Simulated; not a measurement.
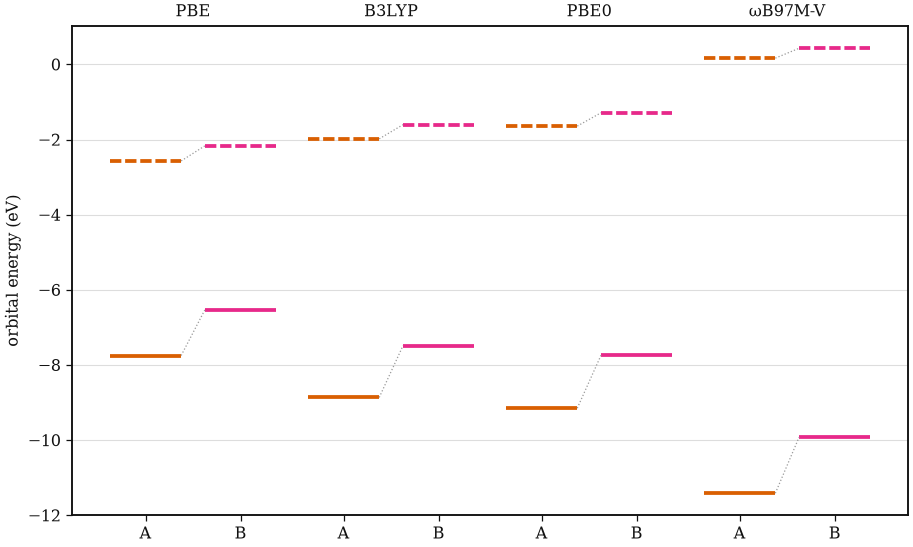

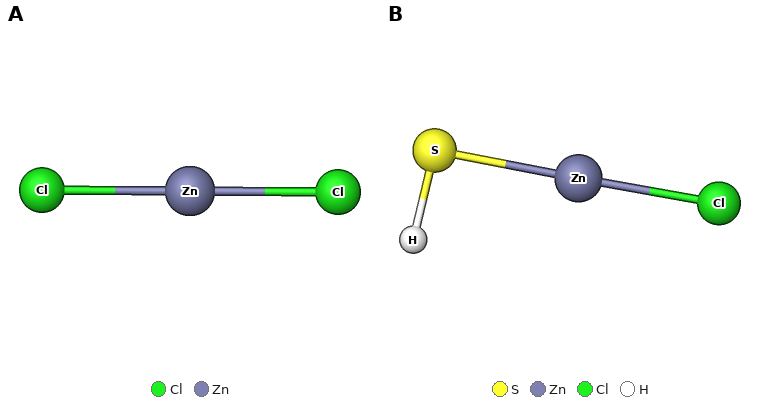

One change: A, ZnCl₂ (SMILES [Cl][Zn][Cl]), becomes B, ZnHSCl (SMILES [SH][Zn][Cl]). Cl on Zn is replaced by SH. HOMO (solid) and LUMO (dashed) computed in def2-TZVPP at PBE0-D4/def2-TZVP geometries, both minima by their frequencies, gas phase. Empty levels above zero depend strongly on the basis.

**What does the change do to HOMO and LUMO?**

PBE: the HOMO rises by 1.22 eV, the LUMO rises by 0.40 eV, and the separation goes from 5.18 to 4.36 eV. B3LYP: the HOMO rises by 1.38 eV, the LUMO rises by 0.38 eV, and the separation goes from 6.88 to 5.88 eV. PBE0: the HOMO rises by 1.41 eV, the LUMO rises by 0.35 eV, and the separation goes from 7.51 to 6.45 eV. ωB97M-V: the HOMO rises by 1.49 eV, the LUMO rises by 0.26 eV, and the separation goes from 11.58 to 10.35 eV.

**Do the functionals agree on the effect?**

They agree on the direction for both levels; the HOMO shift lies between 1.22 and 1.49 eV and the LUMO shift between 0.26 and 0.40 eV, while the separations themselves differ by up to 6.4 eV between functionals.
